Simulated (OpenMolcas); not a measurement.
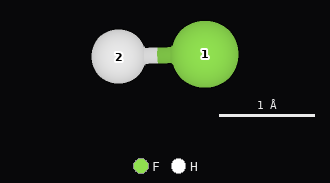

Figure 1. The structure as given in the input (ball-and-stick view, seen at a tilt; atoms are numbered from 1 in the order of the input). Bond lengths as drawn: F–H 0.92 Å.

# HF: single-point calculation

The run: single-point calculation of HF, SMILES F. Method and program: NEVPT2/pcseg-0 (OpenMolcas 26.06).

The geometry comes from this level: PBE0-D4/def2-TZVP.

## Input
```
&GATEWAY
BasLib=$CurrDir
Coord
2
bohr
F     -0.73699319     0.27325440    -0.37114221
H      0.73699319    -0.27325440     0.37114221
Basis=pcseg-0
Group=NoSym
&SEWARD
&RASSCF
FileOrb=$CurrDir/step2.RasOrb
Spin=1
Nactel=2 0 0
Inactive=4
Ras2=2
OrbListing=Nothing
OrbAppear=Compact
&CASPT2
SC-NEVPT2
Frozen=1
```

Run on 1 thread of Arm Neoverse V1, 24 GiB of memory available, shared host.

Run as:
```bash
export MOLCAS_MEM=1860
pymolcas step4.inp > step4.log
```

## What the program printed
```
--- Start Module: gateway ---

                                              &GATEWAY

                       available to each process: 1.9 GB of memory, 1 thread

 Basis Set     1 Label: F.PCSEG-0
 Basis set is read from library:.
 basistype.tbl is not found

 Basis Set     2 Label: H.PCSEG-0
 Basis set is read from library:.
 basistype.tbl is not found

++    Symmetry information:
      ---------------------

                    Character Table for C1

                             E
                    a        1  x, y, xy, Rz, z, xz, Ry, yz, Rx, I
--

++    Basis set information:
      ----------------------

      Basis set label: F.PCSEG-0.........

      Electronic valence basis set:
      ------------------
      Associated Effective Charge   9.000000 au
      Associated Actual Charge      9.000000 au
      Nuclear Model: Point charge

      Shell  nPrim  nBasis  Cartesian Spherical Contaminant
         s       6       3        X
         p       3       2        X

      Basis set label: H.PCSEG-0.........

      Electronic valence basis set:
      ------------------
      Associated Effective Charge   1.000000 au
      Associated Actual Charge      1.000000 au
      Nuclear Model: Point charge

      Shell  nPrim  nBasis  Cartesian Spherical Contaminant
         s       3       2        X
--

++    Molecular structure info:
      -------------------------

                    ************************************************
                    **** Cartesian Coordinates / bohr, angstrom ****
                    ************************************************

     Center  Label                x              y              z                     x              y              z
        1      F1              -0.736993       0.273254      -0.371142             -0.390000       0.144600      -0.196400
        2      H2               0.736993      -0.273254       0.371142              0.390000      -0.144600       0.196400
--

            Nuclear Potential Energy              5.17695230 au

--- Stop Module: gateway /rc=_RC_ALL_IS_WELL_ ---

--- Start Module: seward ---

                                              &SEWARD

                       available to each process: 1.9 GB of memory, 1 thread

               SEWARD will generate:
                  Multipole Moment integrals up to order  2
                  Kinetic Energy integrals
                  Nuclear Attraction integrals (point charge)
                  One-Electron Hamiltonian integrals
                  Velocity integrals
                  Orbital angular momentum around ( -0.6627   0.2457  -0.3337 )
                  Velocity quadrupole around ( -0.6627   0.2457  -0.3337 )
                  Two-Electron Repulsion integrals

                   Integrals are discarded if absolute value <: 1.00E-14
                   Integral cutoff threshold is set to       <: 1.00E-16

            Nuclear Potential Energy              5.17695230 au

      Basis set specifications :
      Symmetry species         a
      Basis functions           11

--- Stop Module: seward /rc=_RC_ALL_IS_WELL_ ---

--- Start Module: rasscf ---

                                              &RASSCF

                       available to each process: 1.9 GB of memory, 1 thread

      Header of the ONEINT file:
      --------------------------

      OrdInt status: non-squared

      Cartesian coordinates in angstrom:
      -----------------------------------------------------
      No.  Label        X            Y            Z
      -----------------------------------------------------
       1   F1        -0.39000000   0.14460000  -0.19640000
       2   H2         0.39000000  -0.14460000   0.19640000
      -----------------------------------------------------
      Nuclear repulsion energy =    5.17695230

++    Wave function specifications:
      -----------------------------

      Number of closed shell electrons           8
      Number of electrons in active shells       2
      Max number of holes in RAS1 space          0
      Max nr of electrons in RAS3 space          0
      Number of inactive orbitals                4
      Number of active orbitals                  2
      Number of secondary orbitals               5
      Spin quantum number                      0.0
      State symmetry                             1
--

++    Orbital specifications:
      -----------------------

      Symmetry species                           1
                                                 a
      Frozen orbitals                            0
      Inactive orbitals                          4
      Active orbitals                            2
      RAS1 orbitals                              0
      RAS2 orbitals                              2
      RAS3 orbitals                              0
      Secondary orbitals                         5
      Deleted orbitals                           0
      Number of basis functions                 11
--

++    CI expansion specifications:
      ----------------------------

      Number of CSFs                             3
      Number of spin combinations                3
      Number of determinants                     4
      Number of root(s) required                 1
      Root chosen for geometry opt.              1
      CI root used                               1

      highest root included in the CI            1
      max. size of the explicit Hamiltonian      3
--

++    Optimization specifications:
      ----------------------------

      RASSCF algorithm: Conventional
      Maximum number of macro iterations       200
      Maximum number of SX iterations          100
      Threshold for RASSCF energy            1.000E-08
      Threshold for max MO rotation          1.000E-01
      Threshold for max BLB element          1.000E-04
      Level shift parameter                  5.000E-01
      Make Quasi-Newton update
--

      The MO-coefficients are taken from the file:
      step2.RasOrb
      Title: RASSCF average (pseudo-natural) orbitals

      Total molecular charge    0.00

      ************************************************************************************************************************
      *                                            Wave function control section                                             *
      ************************************************************************************************************************

                                         RASSCF iterations: Energy and convergence statistics
                                         ----------------------------------------------------

          iter iter root      energy       change     param      element    value   shift minimum  type update hh:mm:ss
 Nr of preliminary CI iterations:   1
        1   1    3    1   -99.70146101    0.00E+00   3.06E-05    5   9 1 -1.09E-06   0.00   0.00    SX    NO    0:00:00
        2   1    2    1   -99.70146101   -7.18E-12   1.47E-05    2   6 1 -4.47E-07   0.00   0.00    SX    NO    0:00:00
        3   1    2    1   -99.70146101   -1.36E-12   6.98E-06    5   9 1 -2.10E-07   0.00   0.00    SX    NO    0:00:00
        4   1    2    1   -99.70146101   -3.84E-13  -3.33E-06    2   6 1 -1.13E-07   0.00   0.00    SX    NO    0:00:00
      Convergence after  4 iterations
        5   1    2    1   -99.70146101   -1.85E-13  -3.33E-06    5   9 1 -4.31E-08   0.00   0.00    SX    NO    0:00:00

      ************************************************************************************************************************
                                                      Wave function printout:
                       occupation of active orbitals, and spin coupling of open shells (u,d: Spin up or down)
      ************************************************************************************************************************

      Note: transformation to natural orbitals
      has been made, which may change the order of the CSFs.

      printout of CI-coefficients larger than  0.05 for root  1
      energy=     -99.701461
      conf/sym  11     Coeff  Weight
             1  20   0.99982 0.99964

      Natural orbitals and occupation numbers for root  1
      sym 1:   1.999276   0.000724

      ************************************************************************************************************************
      *                                                    Final results                                                     *
      ************************************************************************************************************************

++    Final optimization conditions:
      ------------------------------

      Average CI energy                             -99.70146101
      RASSCF energy for state  1                    -99.70146101
      Super-CI energy                                -0.00000000
      RASSCF energy change                           -0.00000000
      Max change in MO coefficients               4.847E-06
      Max non-diagonal density matrix element    -3.329E-06
      Maximum BLB matrix element                 -4.314E-08
      (orbital pair   5,   9 in symmetry   1)
      Norm of electronic gradient            7.539E-08
--

      Final state energy(ies):
      ------------------------

::    RASSCF root number  1 Total energy:    -99.70146101
      Von Neumann Entropy (Root   1) =  0.00466

      Mulliken population analysis for root number:  1
      -----------------------------------------------

++    Molecular charges:
      ------------------

      Mulliken charges per centre
      ---------------------------

                F1      H2
      Total    9.4632  0.5368

      N-E     -0.4632  0.4632

      Total electronic charge=   10.000000

      Total            charge=   -0.000000
--

      Expectation values of various properties for root number:  1
      -----------------------------------------------------------

++    Molecular properties:
      ---------------------

      Charge (e):
                      =   -0.0000
      Dipole Moment (debye):
      Origin of the operator (angstrom)=   -0.3507    0.1300   -0.1766
                   X=  1.9142E+00               Y= -7.0973E-01               Z=  9.6397E-01           Total=  2.2577E+00
      Quadrupole Moment (debye*angstrom):
      Origin of the operator (angstrom)=   -0.3507    0.1300   -0.1766
                  XX= -3.8600E+00              XY= -5.4962E-01              XZ=  7.4609E-01              YY= -5.1383E+00
                  YZ= -2.7637E-01              ZZ= -4.9656E+00
      In traceless form (debye*angstrom)
                  XX=  1.1919E+00              XY= -8.2443E-01              XZ=  1.1191E+00              YY= -7.2548E-01
                  YZ= -4.1455E-01              ZZ= -4.6640E-01
--

      Average orbitals are written to the RASORB file
      Natural orbitals for root   1 are written to the RASORB.1 file
      Spin density orbitals for root   1 are written to the SPDORB.1 file

--- Stop Module: rasscf /rc=_RC_ALL_IS_WELL_ ---

--- Start Module: caspt2 ---

                                              &CASPT2

                       available to each process: 1.9 GB of memory, 1 thread

 ###############################################################################
 ###    WARNING: User changed nr of frozen orbitals.                         ###
 ###############################################################################

++    Wave function specifications:
      -----------------------------

      Number of closed shell electrons           6
      Number of electrons in active shells       2
      Max number of holes in RAS1 space          0
      Max number of electrons in RAS3 space      0
      Number of inactive orbitals                3
      Number of active orbitals                  2
      Number of secondary orbitals               5
      Spin quantum number                      0.0
      State symmetry                             1
      Number of CSFs                             3
      Number of CASSCF root(s) available         1
      NEVPT2 state passed to geometry opt.       1
      A file JOBMIX will be created
      This is a CASSCF or RASSCF reference function
--

++    Orbital specifications:
      -----------------------

      Symmetry species                           1
                                                 a
      Frozen orbitals                            1
      Inactive orbitals                          3
      Active orbitals                            2
      Secondary orbitals                         5
      Deleted orbitals                           0
      Number of basis functions                 11
--

++    NEVPT2 specifications:
      ----------------------

      Type of calculation                        SS-NEVPT2
      Internal contraction for energies          partially and strongly contracted
                                                 (PC-NEVPT2 and SC-NEVPT2)
      Denominator threshold for SC-NEVPT2        1.00E-09
      Fock operator                              state-specific
      0th-order Hamiltonian                      DYALL
      IPEA shift                                 0.00
      Real shift                                 0.00
      Imaginary shift                            0.00
      The input orbitals will be transformed to quasi-canonical
--

--------------------------------------------------------------------------------
 Estimated memory requirements:
  POLY3 :                   250070
  RHS:                      250476
  SIGMA :                   250480
  PRPCTL:                        0
 Available workspace:    232491508

++ NEVPT2 computation for group   1

********************************************************************************
 Multi-State initialization phase begins for group   1
--------------------------------------------------------------------------------
********************************************************************************
 Compute H0 matrices for state    1
--------------------------------------------------------------------------------
--------------------------------------------------------------------------------
 H0 matrices have been computed.

********************************************************************************
  NEVPT2 EQUATION SOLUTION
--------------------------------------------------------------------------------

  Total nr of NEVPT2 parameters:
   Before reduction:         620
   After  reduction:         457

 Variance of |WF0>:       0.6686064408
-----------------------------------------------------------------------------------------------------------------------------

  FINAL PC-NEVPT2 RESULT:

      Reference energy:         -99.7014610103
      E2 (Non-variational):      -0.1261268693
      E2 (Variational):          -0.1261268693
      Total energy:             -99.8275878796
      Residual norm:              0.0000000000
      Reference weight:           0.97612

      Contributions to the PC-NEVPT2 correlation energy
      Active & Virtual Only:         -0.0070804702
      One Inactive Excited:          -0.0483694843
      Two Inactive Excited:          -0.0706769149

  FINAL SC-NEVPT2 RESULT:

      Reference energy:         -99.7014610103
      E2 (Non-variational):      -0.1261266733
      E2 (Variational):          -0.1261266733
      Total energy:             -99.8275876836
      Residual norm:              0.0000000000
      Reference weight:           0.97612

      Contributions to the SC-NEVPT2 correlation energy
      Active & Virtual only:         -0.0070804702
      One Inactive Excited:          -0.0483692882
      Two Inactive Excited:          -0.0706769149

   (Skip denominator check etc. with SC-NEVPT2 wavefunction)

   (Skipping property calculation,
    use PROP keyword to activate)
--

  Total SC-NEVPT2 energies:
::    SC-NEVPT2 Root  1     Total energy:    -99.82758768

  A NEW JOBIPH FILE NAMED 'JOBMIX' IS PREPARED.
********************************************************************************
--- Stop Module: caspt2 /rc=_RC_ALL_IS_WELL_ ---

.##################.
.# Happy landing! #.
.##################.

    Timing: Wall=1.40 User=1.06 System=0.33
```

## Key numbers

```tsv
quantity	value
outcome	converged
total energy	−99.827588 hartree
basis functions	11
wall time	1.6 s
peak memory	0.37 GiB
```
